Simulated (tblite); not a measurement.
Geometry relaxation, with input and output: C2H8F3PSi2

System: C2H8F3PSi2, SMILES FC(F)(F)C[SiH2][SiH2]P.
Method: GFN2-xTB geometry optimisation, gas phase (tblite 0.8.0).

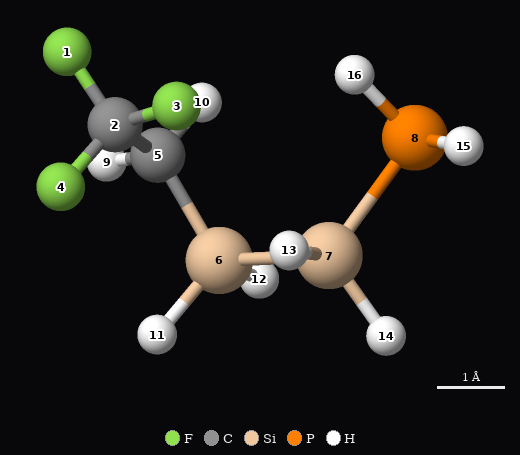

Fig. 1: The starting structure (ball-and-stick view, seen at a tilt; atoms are numbered from 1 in the order of the input).

Input file:
```
{"job": {"xc": "GFN2-xTB", "basis": "xTB", "kind": "relax"}, "charge": 0, "multiplicity": 1}
F     -2.995400     1.195300    -0.133700
C     -1.946100     0.574500     0.408600
F     -1.012500     1.511600     0.706900
F     -2.353200     0.027500     1.569800
C     -1.398600    -0.464300    -0.529700
Si    -0.026100    -1.505700     0.128500
Si     1.760100    -0.220500     0.827100
P      2.393700     1.200600    -0.755100
H     -2.213000    -1.127300    -0.836700
H     -1.068000     0.042400    -1.445700
H     -0.523300    -2.353600     1.244900
H      0.422000    -2.439600    -0.938400
H      1.382700     0.580100     2.033200
H      2.928600    -1.079900     1.170600
H      3.311200     1.941200     0.016400
H      1.330100     2.126500    -0.585800
```

The first line tells a small driver script what to run in tblite; the rest is the geometry in Å.

Command:
```bash
OMP_NUM_THREADS=1 python <driver script> task.json out
```

Log:
```
step      E/eV     max force
  0    -776.36171    2.130
  1    -776.46750    0.808
  2    -776.51167    0.486
  3    -776.52847    0.286
  4    -776.53843    0.266
  5    -776.54475    0.191
  6    -776.54939    0.216
  7    -776.55397    0.189
  8    -776.55782    0.210
  9    -776.56089    0.158
 10    -776.56360    0.133
 11    -776.56646    0.174
 12    -776.56901    0.154
 13    -776.57056    0.094
 14    -776.57131    0.067
 15    -776.57178    0.059
 16    -776.57220    0.067
 17    -776.57258    0.066
 18    -776.57288    0.053
 19    -776.57310    0.037
 20    -776.57328    0.038
 21    -776.57347    0.043
 22    -776.57370    0.053
 23    -776.57397    0.053
 24    -776.57421    0.036
 25    -776.57436    0.032
 26    -776.57444    0.028
 27    -776.57452    0.026
 28    -776.57461    0.028
 29    -776.57470    0.024
 30    -776.57476    0.021
 31    -776.57480    0.016
 32    -776.57483    0.014
 33    -776.57487    0.017
 34    -776.57491    0.022
 35    -776.57495    0.023
 36    -776.57501    0.020
 37    -776.57507    0.025
 38    -776.57516    0.024
 39    -776.57524    0.019
 40    -776.57531    0.020
 41    -776.57535    0.019
 42    -776.57540    0.023
 43    -776.57549    0.034
 44    -776.57561    0.038
 45    -776.57575    0.030
 46    -776.57586    0.024
 47    -776.57593    0.019
 48    -776.57599    0.028
 49    -776.57607    0.030
 50    -776.57616    0.026
 51    -776.57626    0.030
 52    -776.57635    0.028
 53    -776.57643    0.025
 54    -776.57648    0.021
 55    -776.57653    0.018
 56    -776.57658    0.020
 57    -776.57665    0.023
 58    -776.57675    0.033
 59    -776.57686    0.028
 60    -776.57695    0.018
 61    -776.57699    0.015
 62    -776.57703    0.016
 63    -776.57710    0.026
 64    -776.57722    0.035
 65    -776.57738    0.032
 66    -776.57751    0.031
 67    -776.57760    0.029
 68    -776.57770    0.026
 69    -776.57783    0.032
 70    -776.57803    0.036
 71    -776.57825    0.031
 72    -776.57843    0.033
 73    -776.57861    0.031
 74    -776.57883    0.033
 75    -776.57916    0.034
 76    -776.57947    0.064
 77    -776.57944    0.070
 78    -776.57993    0.034
 79    -776.58012    0.028
 80    -776.58034    0.026
 81    -776.58053    0.029
 82    -776.58069    0.029
 83    -776.58094    0.027
 84    -776.58113    0.036
 85    -776.58130    0.035
 86    -776.58148    0.043
 87    -776.58173    0.046
 88    -776.58200    0.038
 89    -776.58221    0.037
 90    -776.58234    0.030
 91    -776.58243    0.036
 92    -776.58250    0.049
 93    -776.58264    0.028
 94    -776.58283    0.027
 95    -776.58297    0.030
 96    -776.58309    0.034
 97    -776.58321    0.037
 98    -776.58345    0.032
 99    -776.58359    0.023
100    -776.58375    0.044
101    -776.58389    0.027
102    -776.58406    0.030
103    -776.58415    0.023
104    -776.58421    0.026
105    -776.58430    0.032
106    -776.58438    0.027
107    -776.58443    0.013
108    -776.58446    0.010
109    -776.58448    0.013
110    -776.58450    0.014
111    -776.58452    0.011
112    -776.58454    0.010
113    -776.58455    0.007
114    -776.58456    0.010
115    -776.58458    0.013
116    -776.58459    0.013
117    -776.58461    0.010
118    -776.58462    0.007
119    -776.58463    0.006
120    -776.58463    0.005
121    -776.58464    0.006
122    -776.58464    0.008
123    -776.58465    0.010
124    -776.58466    0.009
125    -776.58467    0.006
126    -776.58468    0.008
127    -776.58469    0.007
128    -776.58470    0.008
129    -776.58471    0.009
130    -776.58472    0.010
131    -776.58474    0.010
132    -776.58476    0.011
133    -776.58478    0.010
134    -776.58479    0.011
135    -776.58481    0.011
136    -776.58483    0.009
137    -776.58484    0.007
138    -776.58484    0.006
139    -776.58485    0.005
140    -776.58486    0.006
141    -776.58487    0.006
142    -776.58487    0.007
143    -776.58488    0.006
144    -776.58489    0.005
145    -776.58489    0.004
146    -776.58489    0.004
147    -776.58489    0.005
148    -776.58490    0.004
149    -776.58490    0.004
150    -776.58490    0.004
151    -776.58490    0.004
152    -776.58490    0.005
153    -776.58490    0.005
154    -776.58491    0.002
```

Trajectory as extended XYZ (Å, eV, eV/Å), 7 of the 12 frames kept, from step=0 to step=154:
```
16
Properties=species:S:1:pos:R:3:forces:R:3 step=0 energy=-776.36171
F    -2.9954    1.1953   -0.1337   -0.1380   0.3560   0.2220
C    -1.9461    0.5745    0.4086    0.4970  -0.6590  -0.3120
F    -1.0125    1.5116    0.7069   -0.4720  -0.1390   0.0600
F    -2.3532    0.0275    1.5698    0.0490   0.3240  -0.0710
C    -1.3986   -0.4643   -0.5297   -0.9380   0.4100  -1.0310
Si   -0.0261   -1.5057    0.1285    1.4480  -1.2960   0.8730
Si    1.7601   -0.2205    0.8271    0.0840   0.1390   0.8370
P     2.3937    1.2006   -0.7551    0.0380   0.7620  -0.2520
H    -2.2130   -1.1273   -0.8367   -0.1560   0.2410   0.1100
H    -1.0680    0.0424   -1.4457   -0.1030   0.0810   0.2050
H    -0.5233   -2.3536    1.2449   -0.0320   0.2280  -0.3390
H     0.4220   -2.4396   -0.9384   -0.3470   0.2200   0.1270
H     1.3827    0.5801    2.0332    0.2170  -0.3110  -0.2070
H     2.9286   -1.0799    1.1706   -0.2870   0.2880  -0.0910
H     3.3112    1.9412    0.0164   -0.4270  -0.2200  -0.1810
H     1.3301    2.1265   -0.5858    0.5660  -0.4230   0.0490
16
Properties=species:S:1:pos:R:3:forces:R:3 step=28 energy=-776.57461
F    -2.9906    1.2184   -0.0744    0.0020   0.0000   0.0110
C    -1.9276    0.5264    0.3752    0.0060  -0.0070  -0.0100
F    -0.9976    1.4535    0.6929   -0.0100  -0.0010   0.0000
F    -2.3082   -0.0197    1.5444    0.0010   0.0070  -0.0120
C    -1.4171   -0.4842   -0.5973    0.0100  -0.0070   0.0040
Si    0.0152   -1.5176    0.1693    0.0010   0.0010   0.0020
Si    1.7711   -0.1699    0.8950   -0.0160  -0.0030  -0.0230
P     2.3895    1.2012   -0.7744    0.0040  -0.0070  -0.0090
H    -2.2558   -1.1212   -0.8755    0.0070   0.0170  -0.0100
H    -1.0909    0.0514   -1.4885   -0.0050  -0.0040   0.0140
H    -0.6113   -2.3130    1.2284   -0.0030   0.0010   0.0040
H     0.3397   -2.4402   -0.9257    0.0020  -0.0090   0.0040
H     1.4702    0.5605    2.1320    0.0010   0.0090   0.0160
H     2.9576   -0.9902    1.1735    0.0040  -0.0070  -0.0020
H     3.2742    1.9363   -0.0089    0.0150   0.0090   0.0010
H     1.3740    2.1171   -0.5851   -0.0180   0.0020   0.0100
16
Properties=species:S:1:pos:R:3:forces:R:3 step=56 energy=-776.57658
F    -2.9931    1.2015   -0.0843    0.0170   0.0090  -0.0050
C    -1.9225    0.5229    0.3672   -0.0040  -0.0130   0.0030
F    -1.0104    1.4600    0.7060   -0.0140  -0.0080  -0.0070
F    -2.3069   -0.0410    1.5266   -0.0120   0.0020   0.0080
C    -1.3850   -0.4706   -0.6085    0.0020   0.0000   0.0000
Si    0.0054   -1.5310    0.1957   -0.0080   0.0060  -0.0010
Si    1.7734   -0.1809    0.8832    0.0080   0.0040   0.0030
P     2.3313    1.2187   -0.7851   -0.0030   0.0040   0.0020
H    -2.2172   -1.0908   -0.9380   -0.0020   0.0120   0.0010
H    -1.0157    0.0828   -1.4713   -0.0040  -0.0030  -0.0060
H    -0.6498   -2.2774    1.2730    0.0060  -0.0030  -0.0060
H     0.3136   -2.4944   -0.8691    0.0020   0.0040   0.0120
H     1.5084    0.5399    2.1350   -0.0040  -0.0030   0.0070
H     2.9705   -0.9977    1.1223    0.0140  -0.0060  -0.0040
H     3.2575    1.9297   -0.0449    0.0030   0.0000  -0.0070
H     1.3328    2.1373   -0.5268   -0.0030  -0.0030   0.0000
16
Properties=species:S:1:pos:R:3:forces:R:3 step=84 energy=-776.58113
F    -2.9036    1.2765   -0.2302    0.0030   0.0140   0.0040
C    -1.9427    0.5208    0.3328   -0.0060  -0.0010   0.0010
F    -1.0424    1.3923    0.8380   -0.0090  -0.0150   0.0110
F    -2.5151   -0.0679    1.3981    0.0110   0.0070  -0.0040
C    -1.3272   -0.4585   -0.6099   -0.0110   0.0060   0.0010
Si    0.0012   -1.5310    0.2768   -0.0020  -0.0020   0.0110
Si    1.8238   -0.2076    0.8772   -0.0180  -0.0070  -0.0300
P     2.1547    1.2621   -0.7938    0.0070   0.0060   0.0160
H    -2.1353   -1.0676   -1.0123    0.0130   0.0030  -0.0180
H    -0.8883    0.1092   -1.4308   -0.0110  -0.0140  -0.0020
H    -0.6986   -2.1946    1.3803    0.0150   0.0020  -0.0090
H     0.2883   -2.5595   -0.7328   -0.0010   0.0010   0.0260
H     1.6925    0.4476    2.1855    0.0010  -0.0050  -0.0130
H     3.0426   -1.0260    0.9392    0.0060   0.0180   0.0010
H     3.2091    1.9266   -0.1957   -0.0120  -0.0080   0.0080
H     1.2334    2.1865   -0.3416    0.0150  -0.0050  -0.0030
16
Properties=species:S:1:pos:R:3:forces:R:3 step=98 energy=-776.58345
F    -2.8106    1.3489   -0.3071   -0.0060   0.0050  -0.0210
C    -1.9564    0.5111    0.3080    0.0070   0.0000  -0.0040
F    -1.0688    1.3038    0.9480    0.0110   0.0010   0.0140
F    -2.6664   -0.0924    1.2761   -0.0050  -0.0160   0.0210
C    -1.2963   -0.4588   -0.6149    0.0050   0.0060  -0.0050
Si   -0.0100   -1.5312    0.3354   -0.0130   0.0050  -0.0090
Si    1.8489   -0.2226    0.8428    0.0110  -0.0050   0.0100
P     2.0481    1.3089   -0.7925    0.0050  -0.0040   0.0110
H    -2.0825   -1.0564   -1.0733    0.0090  -0.0110   0.0080
H    -0.8099    0.1172   -1.4028    0.0000   0.0010  -0.0040
H    -0.7272   -2.1145    1.4710    0.0010   0.0040   0.0080
H     0.2615   -2.6244   -0.6059   -0.0150  -0.0110  -0.0020
H     1.8206    0.3930    2.1768   -0.0120  -0.0090  -0.0160
H     3.0821   -1.0213    0.7907   -0.0130   0.0080  -0.0060
H     3.1640    1.9214   -0.2587    0.0260   0.0180   0.0000
H     1.1954    2.2262   -0.2128   -0.0120   0.0080  -0.0070
16
Properties=species:S:1:pos:R:3:forces:R:3 step=126 energy=-776.58468
F    -2.7912    1.3597   -0.3116    0.0000   0.0010  -0.0020
C    -1.9562    0.5041    0.3059   -0.0040   0.0050   0.0030
F    -1.0688    1.2777    0.9700    0.0010   0.0020  -0.0020
F    -2.6870   -0.1039    1.2562    0.0020  -0.0010  -0.0020
C    -1.2939   -0.4615   -0.6197   -0.0060   0.0040   0.0040
Si   -0.0117   -1.5307    0.3367    0.0040   0.0000   0.0020
Si    1.8538   -0.2244    0.8252    0.0030  -0.0020   0.0000
P     2.0615    1.3279   -0.7892    0.0060   0.0030   0.0020
H    -2.0779   -1.0630   -1.0764    0.0000   0.0000  -0.0030
H    -0.8097    0.1163   -1.4077   -0.0010  -0.0030   0.0030
H    -0.7203   -2.0757    1.4969   -0.0020  -0.0030  -0.0010
H     0.2270   -2.6509   -0.5811    0.0010  -0.0050   0.0010
H     1.8190    0.3736    2.1663    0.0020   0.0010   0.0000
H     3.0871   -1.0208    0.7623   -0.0030   0.0010  -0.0020
H     3.1677    1.9448   -0.2368   -0.0020   0.0030  -0.0010
H     1.1929    2.2355   -0.2161   -0.0010  -0.0050   0.0000
16
Properties=species:S:1:pos:R:3:forces:R:3 step=154 energy=-776.58491
F    -2.7887    1.3627   -0.3262    0.0020  -0.0010  -0.0010
C    -1.9603    0.5067    0.2997    0.0000   0.0010   0.0010
F    -1.0782    1.2797    0.9713    0.0010   0.0000  -0.0010
F    -2.7003   -0.1002    1.2433    0.0010  -0.0010   0.0000
C    -1.2904   -0.4602   -0.6191    0.0000   0.0000   0.0000
Si   -0.0128   -1.5273    0.3465    0.0020   0.0000   0.0010
Si    1.8657   -0.2322    0.8172   -0.0020   0.0010  -0.0010
P     2.0645    1.3349   -0.7840    0.0000  -0.0010   0.0020
H    -2.0702   -1.0632   -1.0808   -0.0010   0.0000  -0.0010
H    -0.8008    0.1163   -1.4047   -0.0010   0.0010   0.0000
H    -0.7233   -2.0569    1.5127   -0.0010   0.0000   0.0010
H     0.2183   -2.6596   -0.5586    0.0000   0.0000   0.0000
H     1.8549    0.3529    2.1644    0.0000   0.0000   0.0000
H     3.0930   -1.0350    0.7280    0.0010   0.0000  -0.0010
H     3.1507    1.9704   -0.2133   -0.0010   0.0010   0.0000
H     1.1703    2.2200   -0.2154    0.0010   0.0000   0.0000
```

Results in brief:

- outcome: converged
- total energy: −776.5849 eV
- hardware: 1 CPU thread, shared host
- wall time: 2.1 s
- peak memory: 0.18 GiB

Hardware used: one thread of Arm Neoverse N1. The machine was shared with other jobs.
